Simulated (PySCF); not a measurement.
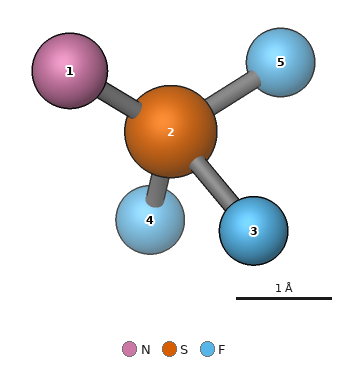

Fig. 1: The structure as given in the input (ball-and-stick view, seen at a tilt; atoms are numbered from 1 in the order of the input). Bond lengths as drawn: F–S 1.52 to 1.58 Å and N–S 1.40 Å.

**Run report: NSF3 (charge +1), geometry relaxation (part 1 of 4)**

NSF3, charge +1, multiplicity 2, computed with HF/3-21G, UHF (PySCF 2.14.0).

The atoms were displaced at random from an optimised geometry. The geometry is that of the parent species in another charge or spin state. Figures and captions count atoms from 1; the log counts them from 0 in places.

Input (job.py):
```python
import numpy
from pyscf import gto, scf, symm
from pyscf.hessian import thermo
from pyscf.geomopt.geometric_solver import kernel as optimise

mol = gto.Mole()
mol.atom = '''
N   -0.356049  -0.028940   1.584833
S   -0.020010   0.010754   0.230454
F    1.014452  -0.936106  -0.385467
F   -1.073709  -0.298744  -0.900244
F    0.473370   1.254750  -0.490209
'''
mol.charge = 1
mol.basis = '3-21g'
mol.max_memory = 1860
mol.verbose = 3
mol.spin = 1
mol.build()

mf = scf.UHF(mol)
mf.conv_tol = 1e-10
mf = mf.newton()
converged, mol_eq = optimise(mf, maxsteps=80)
print('converged:', converged)
print(mol_eq.tostring())

mf.reset(mol_eq)
mol = mol_eq
mf.kernel()
etot = mf.e_tot
print(f'total energy: {etot:.8f} hartree')
hess = mf.Hessian().kernel()
modes = thermo.harmonic_analysis(mol, hess)
print('frequencies (1/cm)', numpy.round(modes['freq_wavenumber'], 1))
symm.geom.TOLERANCE = 1e-3  # for the symmetry number
th = thermo.thermo(mf, modes['freq_au'], 298.15, 101325)
thermo.dump_thermo(mol, th)
```

Launch command:
```bash
OMP_NUM_THREADS=1 python job.py
```

Output:
```
#|     Arguments passed to driver run_optimizer():      |#
customengine              <pyscf.geomopt.geometric_solver.PySCFEngine object>
maxiter                   80
----------------------------------------------------------
Custom engine selected.
Bonds will be generated from interatomic distances less than 1.20 times sum of covalent radii
15 internal coordinates being used (instead of 15 Cartesians)
Internal coordinate system (atoms numbered from 1):
Distance 1-2
Distance 2-3
Distance 2-4
Distance 2-5
Angle 1-2-3
Angle 1-2-4
Angle 1-2-5
Angle 3-2-4
Angle 3-2-5
Angle 4-2-5
Translation-X 1-5
Translation-Y 1-5
Translation-Z 1-5
Rotation-A 1-5
Rotation-B 1-5
Rotation-C 1-5
<class 'geometric.internal.Distance'> : 4
<class 'geometric.internal.Angle'> : 6
<class 'geometric.internal.TranslationX'> : 1
<class 'geometric.internal.TranslationY'> : 1
<class 'geometric.internal.TranslationZ'> : 1
<class 'geometric.internal.RotationA'> : 1
<class 'geometric.internal.RotationB'> : 1
<class 'geometric.internal.RotationC'> : 1
> ===== Optimization Info: ====
> Job type: Energy minimization
> Maximum number of optimization cycles: 80
> Initial / maximum trust radius (Angstrom): 0.100 / 0.300
> Convergence Criteria:
> Will converge when all 5 criteria are reached:
>  |Delta-E| < 1.00e-06
>  RMS-Grad  < 3.00e-04
>  Max-Grad  < 4.50e-04
>  RMS-Disp  < 1.20e-03
>  Max-Disp  < 1.80e-03
> === End Optimization Info ===

Geometry optimization cycle 1
Cartesian coordinates (Angstrom)
 Atom        New coordinates             dX        dY        dZ
   N  -0.356049  -0.028940   1.584833    0.000000  0.000000  0.000000
   S  -0.020010   0.010754   0.230454    0.000000  0.000000  0.000000
   F   1.014452  -0.936106  -0.385467    0.000000  0.000000  0.000000
   F  -1.073709  -0.298744  -0.900244    0.000000  0.000000  0.000000
   F   0.473370   1.254750  -0.490209   -0.000000  0.000000  0.000000

WARN: Mole.unit (angstrom) is changed to Bohr

WARN: HOMO -0.34775994368467 >= LUMO -0.34775994368467

converged SCF energy = -745.620372308018  <S^2> = 0.77206935  2S+1 = 2.0219489
--------------- SecondOrderUHF_Scanner gradients ---------------
         x                y                z
0 N     0.0659222470     0.0090670243    -0.3085676282
1 S    -0.0145534207     0.0114171977     0.2780995050
2 F    -0.0540923209     0.0545681619     0.0036117084
3 F     0.0280238658     0.0051182360     0.0074531710
4 F    -0.0253003712    -0.0801706199     0.0194032438
----------------------------------------------
cycle 1: E = -745.620372308  dE = -745.62  norm(grad) = 0.437666
Step    0 : Gradient = 1.957e-01/3.157e-01 (rms/max) Energy = -745.6203723080
Hessian Eigenvalues: 5.00000e-02 5.00000e-02 5.00000e-02 ... 6.70766e-01 7.04262e-01 1.24730e+00

Geometry optimization cycle 2
Cartesian coordinates (Angstrom)
 Atom        New coordinates             dX        dY        dZ
   N  -0.330315  -0.035084   1.638033    0.025734 -0.006144  0.053200
   S  -0.033555   0.002676   0.137708   -0.013545 -0.008078 -0.092746
   F   1.087843  -1.021838  -0.326381    0.073391 -0.085732  0.059086
   F  -1.175173  -0.310352  -0.938593   -0.101464 -0.011608 -0.038349
   F   0.489254   1.366312  -0.471400    0.015884  0.111562  0.018809
converged SCF energy = -745.688153604715  <S^2> = 0.80359292  2S+1 = 2.0528935
--------------- SecondOrderUHF_Scanner gradients ---------------
         x                y                z
0 N     0.0187312989     0.0025425055    -0.1165568766
1 S    -0.0126109117     0.0014533868     0.0971672657
2 F    -0.0006190058     0.0036548155     0.0043209583
3 F    -0.0057723619    -0.0016575850     0.0077352548
4 F     0.0002709805    -0.0059931228     0.0073333977
----------------------------------------------
cycle 2: E = -745.688153605  dE = -0.0677813  norm(grad) = 0.154154
Step    1 : Displace = 1.035e-01/1.274e-01 (rms/max) Trust = 1.000e-01 (=) Grad = 6.894e-02/1.181e-01 (rms/max) E (change) = -745.6881536047 (-6.778e-02) Quality = 1.147
Hessian Eigenvalues: 5.00000e-02 5.00000e-02 5.00000e-02 ... 6.66545e-01 6.91392e-01 8.69763e-01

Geometry optimization cycle 3
Cartesian coordinates (Angstrom)
 Atom        New coordinates             dX        dY        dZ
   N  -0.316465  -0.035106   1.727599    0.013850 -0.000022  0.089566
   S  -0.042195   0.001269   0.143066   -0.008640 -0.001407  0.005358
   F   1.068622  -1.041935  -0.338318   -0.019221 -0.020097 -0.011937
   F  -1.132152  -0.296402  -0.994337    0.043021  0.013950 -0.055745
   F   0.460243   1.373889  -0.498643   -0.029011  0.007576 -0.027243
converged SCF energy = -745.702874605695  <S^2> = 0.88623202  2S+1 = 2.1318837
--------------- SecondOrderUHF_Scanner gradients ---------------
         x                y                z
0 N     0.0060085432    -0.0010251925    -0.0655602122
1 S    -0.0123107693    -0.0008461678     0.0608012560
2 F     0.0028958744    -0.0036712424    -0.0011684644
3 F     0.0044181327     0.0030969003     0.0099915655
4 F    -0.0010117810     0.0024457024    -0.0040641449
----------------------------------------------
cycle 3: E = -745.702874606  dE = -0.014721  norm(grad) = 0.0914333
Step    2 : Displace = 5.660e-02/9.135e-02 (rms/max) Trust = 1.414e-01 (+) Grad = 4.089e-02/6.584e-02 (rms/max) E (change) = -745.7028746057 (-1.472e-02) Quality = 1.460
Hessian Eigenvalues: 5.00000e-02 5.00000e-02 5.00000e-02 ... 6.08857e-01 6.79783e-01 7.31370e-01

Geometry optimization cycle 4
Cartesian coordinates (Angstrom)
 Atom        New coordinates             dX        dY        dZ
   N  -0.258932  -0.009192   1.837723    0.057533  0.025915  0.110124
   S  -0.090372  -0.007004   0.126065   -0.048177 -0.008272 -0.017001
   F   1.041247  -1.034674  -0.345322   -0.027375  0.007261 -0.007005
   F  -1.115356  -0.318027  -1.098815    0.016796 -0.021625 -0.104477
   F   0.461466   1.370610  -0.480284    0.001223 -0.003278  0.018360
converged SCF energy = -745.720556560574  <S^2> = 1.3489663  2S+1 = 2.5290048
--------------- SecondOrderUHF_Scanner gradients ---------------
         x                y                z
0 N    -0.0123900114    -0.0053103302    -0.0448891575
1 S    -0.0094498108    -0.0040631639     0.0127043496
2 F    -0.0009111996    -0.0040437421    -0.0051564645
3 F     0.0252198069     0.0088817788     0.0459849238
4 F    -0.0024687852     0.0045354573    -0.0086436514
----------------------------------------------
cycle 4: E = -745.720556561  dE = -0.017682  norm(grad) = 0.0737472
Step    3 : Displace = 7.956e-02/1.268e-01 (rms/max) Trust = 2.000e-01 (+) Grad = 3.298e-02/5.319e-02 (rms/max) E (change) = -745.7205565606 (-1.768e-02) Quality = 2.109
Eigenvalues below 1.0000e-05 (-1.0468e+00) - returning guess
Hessian Eigenvalues: 5.00000e-02 5.00000e-02 5.00000e-02 ... 5.06007e-01 5.15872e-01 5.19308e-01

Geometry optimization cycle 5
Cartesian coordinates (Angstrom)
 Atom        New coordinates             dX        dY        dZ
   N  -0.170435   0.019456   1.881702    0.088497  0.028648  0.043979
   S  -0.150532  -0.021088   0.115989   -0.060160 -0.014084 -0.010076
   F   1.030197  -1.004087  -0.316538   -0.011050  0.030586  0.028785
   F  -1.141539  -0.335085  -1.205981   -0.026183 -0.017058 -0.107167
   F   0.470362   1.342518  -0.435804    0.008896 -0.028092  0.044479
converged SCF energy = -745.739601886233  <S^2> = 1.6271749  2S+1 = 2.7402006
--------------- SecondOrderUHF_Scanner gradients ---------------
         x                y                z
0 N    -0.0159774959    -0.0057889875    -0.0418344395
1 S    -0.0090845061    -0.0038289582    -0.0077077930
2 F    -0.0029197399     0.0023696348    -0.0039744669
3 F     0.0298597880     0.0106259473     0.0587841979
4 F    -0.0018780460    -0.0033776365    -0.0052674985
----------------------------------------------
cycle 5: E = -745.739601886  dE = -0.0190453  norm(grad) = 0.0820258
Step    4 : Displace = 7.952e-02/1.144e-01 (rms/max) Trust = 2.828e-01 (+) Grad = 3.668e-02/6.678e-02 (rms/max) E (change) = -745.7396018862 (-1.905e-02) Quality = 2.083
Eigenvalues below 1.0000e-05 (-3.2788e+00) - returning guess
Hessian Eigenvalues: 5.00000e-02 5.00000e-02 5.00000e-02 ... 4.63048e-01 5.06184e-01 5.12858e-01

Geometry optimization cycle 6
Cartesian coordinates (Angstrom)
 Atom        New coordinates             dX        dY        dZ
   N  -0.075633   0.047087   1.937709    0.094802  0.027631  0.056008
   S  -0.197539  -0.030898   0.111340   -0.047007 -0.009810 -0.004649
   F   1.007563  -1.004039  -0.284380   -0.022634  0.000048  0.032157
   F  -1.151448  -0.347891  -1.329630   -0.009910 -0.012806 -0.123649
   F   0.455111   1.337455  -0.395672   -0.015251 -0.005063  0.040132
converged SCF energy = -745.760008774074  <S^2> = 1.7640136  2S+1 = 2.8383189
--------------- SecondOrderUHF_Scanner gradients ---------------
         x                y                z
0 N    -0.0133870782    -0.0046143431    -0.0272640110
1 S    -0.0106926432    -0.0043839229    -0.0241897882
2 F    -0.0024792061     0.0028447726    -0.0025522565
3 F     0.0277869626     0.0099603412     0.0570997706
4 F    -0.0012280352    -0.0038068478    -0.0030937149
----------------------------------------------
cycle 6: E = -745.760008774  dE = -0.0204069  norm(grad) = 0.0764236
Step    5 : Displace = 8.265e-02/1.267e-01 (rms/max) Trust = 3.000e-01 (+) Grad = 3.418e-02/6.428e-02 (rms/max) E (change) = -745.7600087741 (-2.041e-02) Quality = 1.833
Hessian Eigenvalues: 5.00000e-02 5.00000e-02 5.00000e-02 ... 4.19135e-01 5.06573e-01 5.12931e-01

Geometry optimization cycle 7
Cartesian coordinates (Angstrom)
 Atom        New coordinates             dX        dY        dZ
   N   0.297950   0.149709   2.060554    0.373583  0.102622  0.122844
   S  -0.359037  -0.062850   0.138364   -0.161498 -0.031952  0.027024
   F   0.893016  -1.037804  -0.148465   -0.114547 -0.033765  0.135916
   F  -1.145707  -0.380854  -1.773163    0.005741 -0.032963 -0.443533
   F   0.351832   1.333512  -0.237923   -0.103279 -0.003943  0.157748
converged SCF energy = -745.819134837857  <S^2> = 2.283725  2S+1 = 3.1835358
--------------- SecondOrderUHF_Scanner gradients ---------------
         x                y                z
0 N    -0.0113432908    -0.0039336130    -0.0368635092
1 S    -0.0178647531    -0.0078445049    -0.0496983046
2 F     0.0035536455    -0.0000468092     0.0068017903
3 F     0.0235857526     0.0108513510     0.0732419584
4 F     0.0020686458     0.0009735761     0.0065180651
----------------------------------------------
cycle 7: E = -745.819134838  dE = -0.0591261  norm(grad) = 0.102463
Step    6 : Displace = 3.029e-01/4.541e-01 (rms/max) Trust = 3.000e-01 (=) Grad = 4.582e-02/7.771e-02 (rms/max) E (change) = -745.8191348379 (-5.913e-02) Quality = 1.368
Hessian Eigenvalues: 2.80323e-03 5.00000e-02 5.00000e-02 ... 5.02246e-01 5.09263e-01 6.44686e-01

Geometry optimization cycle 8
Cartesian coordinates (Angstrom)
 Atom        New coordinates             dX        dY        dZ
   N   0.390563   0.172388   2.109623    0.092613  0.022679  0.049069
   S  -0.397591  -0.065253   0.161625   -0.038554 -0.002403  0.023260
   F   0.854904  -1.044487  -0.123616   -0.038112 -0.006683  0.024849
   F  -1.134256  -0.391209  -1.898843    0.011452 -0.010355 -0.125680
   F   0.324433   1.330274  -0.209422   -0.027399 -0.003238  0.028502
converged SCF energy = -745.83928201616  <S^2> = 2.3936155  2S+1 = 3.2518398
--------------- SecondOrderUHF_Scanner gradients ---------------
         x                y                z
0 N    -0.0113446231    -0.0037021908    -0.0331195621
1 S    -0.0102696951    -0.0048221399    -0.0259146901
2 F     0.0053309168    -0.0015336621     0.0053897450
3 F     0.0129953465     0.0068463971     0.0486714075
4 F     0.0032880550     0.0032115958     0.0049730998
----------------------------------------------
cycle 8: E = -745.839282016  dE = -0.0201472  norm(grad) = 0.0687745
Step    7 : Displace = 8.155e-02/1.260e-01 (rms/max) Trust = 3.000e-01 (=) Grad = 3.076e-02/5.084e-02 (rms/max) E (change) = -745.8392820162 (-2.015e-02) Quality = 1.008
Hessian Eigenvalues: 1.41086e-02 5.00000e-02 5.00000e-02 ... 4.18115e-01 5.08131e-01 5.17295e-01

Geometry optimization cycle 9
Cartesian coordinates (Angstrom)
 Atom        New coordinates             dX        dY        dZ
   N   0.692258   0.298979   2.058797    0.301694  0.126591 -0.050826
   S  -0.633684  -0.184947   0.303596   -0.236094 -0.119694  0.141972
   F   0.706683  -0.990486  -0.082998   -0.148221  0.054001  0.040617
   F  -0.868672  -0.284738  -2.116911    0.265583  0.106470 -0.218069
   F   0.141470   1.162906  -0.123116   -0.182963 -0.167368  0.086306
converged SCF energy = -745.852442923929  <S^2> = 2.5470194  2S+1 = 3.3448584
--------------- SecondOrderUHF_Scanner gradients ---------------
         x                y                z
0 N    -0.0107009821    -0.0025460407    -0.0283922395
1 S    -0.0184778741    -0.0047363278     0.0025141637
2 F     0.0082485544     0.0227690303     0.0021103476
3 F     0.0012580468     0.0005658188     0.0168457480
4 F     0.0196722550    -0.0160524805     0.0069219802
----------------------------------------------
cycle 9: E = -745.852442924  dE = -0.0131609  norm(grad) = 0.0535397
Step    8 : Displace = 2.902e-01/3.523e-01 (rms/max) Trust = 3.000e-01 (=) Grad = 2.394e-02/3.045e-02 (rms/max) E (change) = -745.8524429239 (-1.316e-02) Quality = 0.418
Hessian Eigenvalues: 1.91476e-02 5.00000e-02 5.00000e-02 ... 5.05793e-01 5.12605e-01 7.62102e-01

Geometry optimization cycle 10
Cartesian coordinates (Angstrom)
 Atom        New coordinates             dX        dY        dZ
   N   0.472674   0.341851   2.467650   -0.219583  0.042872  0.408853
   S  -0.302806  -0.197107   0.221522    0.330878 -0.012160 -0.082074
   F   0.910504  -1.176139  -0.178833    0.203821 -0.185653 -0.095835
   F  -1.147043  -0.275812  -2.290650   -0.278370  0.008927 -0.173739
   F   0.104724   1.308921  -0.180322   -0.036746  0.146015 -0.057206
converged SCF energy = -745.866711724674  <S^2> = 2.592656  2S+1 = 3.3720356
--------------- SecondOrderUHF_Scanner gradients ---------------
         x                y                z
0 N    -0.0036054671    -0.0013917973    -0.0078740974
1 S     0.0197507663     0.0061105478    -0.0053571990
2 F    -0.0040957084    -0.0171303764     0.0041574679
3 F     0.0003581412    -0.0001261032     0.0040010521
4 F    -0.0124077320     0.0125377290     0.0050727764
----------------------------------------------
cycle 10: E = -745.866711725  dE = -0.0142688  norm(grad) = 0.0348369
Step    9 : Displace = 3.270e-01/4.392e-01 (rms/max) Trust = 3.000e-01 (=) Grad = 1.558e-02/2.136e-02 (rms/max) E (change) = -745.8667117247 (-1.427e-02) Quality = 0.349
Hessian Eigenvalues: 2.30467e-02 5.00000e-02 5.00000e-02 ... 5.08416e-01 5.16322e-01 4.41155e+00

Geometry optimization cycle 11
Cartesian coordinates (Angstrom)
 Atom        New coordinates             dX        dY        dZ
   N   0.584947   0.354990   2.407197    0.112272  0.013139 -0.060453
   S  -0.405170  -0.208513   0.253006   -0.102364 -0.011406  0.031483
   F   0.828928  -1.161922  -0.145127   -0.081576  0.014217  0.033705
   F  -1.030906  -0.262299  -2.323091    0.116137  0.013512 -0.032441
   F   0.060255   1.279459  -0.152617   -0.044469 -0.029462  0.027705
converged SCF energy = -745.869527123596  <S^2> = 2.5997131  2S+1 = 3.3762186
--------------- SecondOrderUHF_Scanner gradients ---------------
         x                y                z
0 N    -0.0034863568    -0.0010924718    -0.0079938979
1 S     0.0113388125     0.0032050185    -0.0025014456
2 F    -0.0007571821    -0.0132603292     0.0028236109
3 F     0.0002021739    -0.0001336387     0.0035829710
4 F    -0.0072974475     0.0112814211     0.0040887616
----------------------------------------------
cycle 11: E = -745.869527124  dE = -0.0028154  norm(grad) = 0.0248368
Step   10 : Displace = 1.032e-01/1.295e-01 (rms/max) Trust = 3.000e-01 (=) Grad = 1.111e-02/1.404e-02 (rms/max) E (change) = -745.8695271236 (-2.815e-03) Quality = 0.088
Hessian Eigenvalues: 2.31359e-02 5.00000e-02 5.00000e-02 ... 5.08465e-01 5.16393e-01 2.03894e+01

Geometry optimization cycle 12
Cartesian coordinates (Angstrom)
 Atom        New coordinates             dX        dY        dZ
   N   0.578614   0.365680   2.401892   -0.006332  0.010691 -0.005305
   S  -0.438824  -0.239642   0.266608   -0.033654 -0.031129  0.013602
   F   0.857652  -1.084289  -0.157532    0.028724  0.077633 -0.012404
   F  -1.060137  -0.251942  -2.314444   -0.029231  0.010357  0.008647
   F   0.100748   1.211907  -0.157157    0.040493 -0.067551 -0.004540
converged SCF energy = -745.871908371547  <S^2> = 2.6059896  2S+1 = 3.3799347
```

The PySCF run behind this (5 atoms in its input) needed 31 s of wall time on one thread of Arm Neoverse V2. The host was shared, so the time is rough.
